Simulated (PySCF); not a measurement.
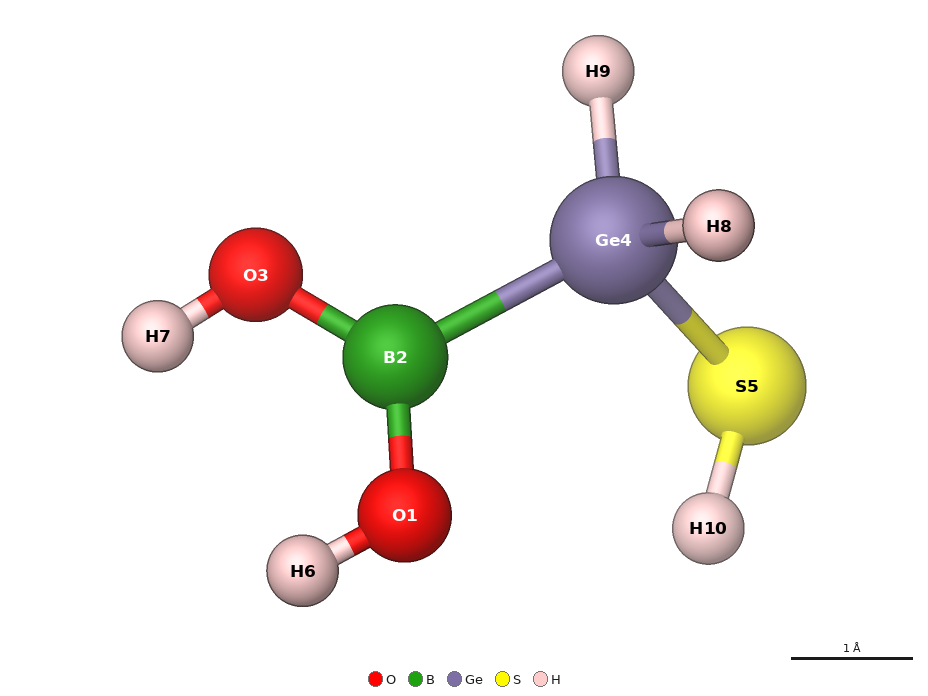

Orthographic view. Depth is shown by fading: the farther an atom, the more it takes the colour of the background. The computed structure is the end point of a PBE0-D3(BJ)/def2-SVP optimisation. No frequency run is at hand to confirm it as a minimum.

Give the geometry as a Z-matrix, atoms in numerical order, with these reference atoms: 2 to 1; 3 to 2, 1; 4 to 2, 3, 1; 5 to 4, 2, 3; 6 to 1, 2, 3; 7 to 3, 2, 1; 8 to 4, 2, 3; 9 to 4, 8, 2; 10 to 5, 4, 9.

```
O  
B    1   1.360
O    2   1.356   1   125.0
Ge   2   2.072   3   118.9   1   177.8
S    4   2.248   2   106.3   3  -122.0
H    1   0.965   2   115.7   3     1.3
H    3   0.965   2   115.4   1    -0.1
H    4   1.545   2   113.6   3   117.6
H    4   1.538   8   108.3   2   128.3
H    5   1.351   4    93.2   9  -164.9
```

Timing: the PBE0-D3(BJ)/def2-SVP geometry optimisation behind this (10 atoms in its input) took 87 s of wall time on one thread of Arm Neoverse V2, with a peak memory of 0.49 GiB. The host was shared with other jobs, which can slow a run.
